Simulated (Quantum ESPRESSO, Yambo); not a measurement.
Ti2CO2 (MXene monolayer), treated twice.

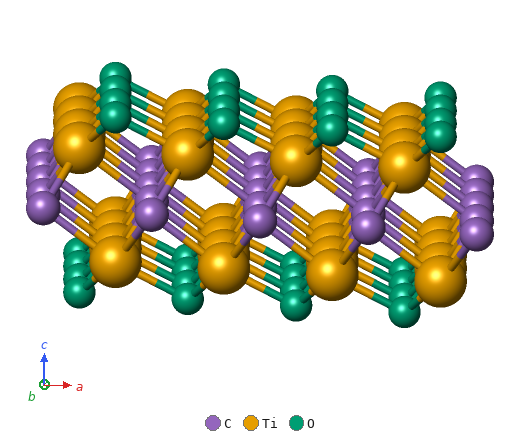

The structure (carbon purple, titanium orange, oxygen teal). 4×4×1 cells are drawn. Some periodic images of atoms are drawn too.

The cell holds 5 atoms: 1 C, 2 Ti and 2 O. Its edges and angles: a = 3.029 Å, b = 3.029 Å, c = 18.000 Å, α = 90.0°, β = 90.0°, γ = 120.0°. Vacuum lies along c.

```xyz
5
Lattice="3.0291 0.0000 0.0000 -1.5146 2.6233 0.0000 0.0000 0.0000 18.0000" Properties=species:S:1:pos:R:3
C     0.0000    0.0000    9.0000
Ti    0.0000    1.7489   10.3068
Ti    1.5146    0.8744    7.6932
O     1.5146    0.8744   11.2105
O     0.0000    1.7489    6.7895
```

The structure was relaxed with PBE. The runs that relaxed it are not among those shown.

The first (Yambo, G0W0 on PBE, norm-conserving files, 6×6×1 mesh, 108 bands, screening to 129.3 eV, Godby-Needs plasmon pole) moved the gap on the mesh from 0.34 eV to 0.96 eV.

Q: What gap does the second give (Yambo, one-shot Hartree-Fock on PBE, norm-conserving files, 6×6×1 mesh, 108 bands, static)?

7.05 eV, that is +6.09 eV from the first. Without screening, exchange opens the gap far too much.

Measured cost of this study's runs, whether or not they are used above (Ti2CO2, 5 atoms, cutoff 76 Ry), all on 4 MPI ranks of Arm Neoverse V1, shared host:

| program | run | level | k-mesh | bands | wall time |
| --- | --- | --- | --- | --- | --- |
| Quantum ESPRESSO's pw.x | SCF | PBE | 12×12×1 | – | 41 s |
| Quantum ESPRESSO's pw.x | states at fixed density | PBE | 6×6×1 | 210 | 49 s |

Each time is that of one step. Some steps read the files of earlier runs, which need not all be listed here.

[Paths, hosts, dates, memory and timing lines, banners, echoed tables and standing remarks are left out of the program output.]

[Logs are printed without paths, hosts, clocks, repeated set-up lines and the standing remarks that a program may print on its own settings, such as how far it seeks lower states.]

[Runs of the session that timed out or met a known fault of the program may be left out.]

[Hosts, paths, dates, database ids (printed as entryN), source tags and the programs' standing remarks are cut or masked in the printed files.]

[This study's Quantum ESPRESSO runs used version 7.5.]
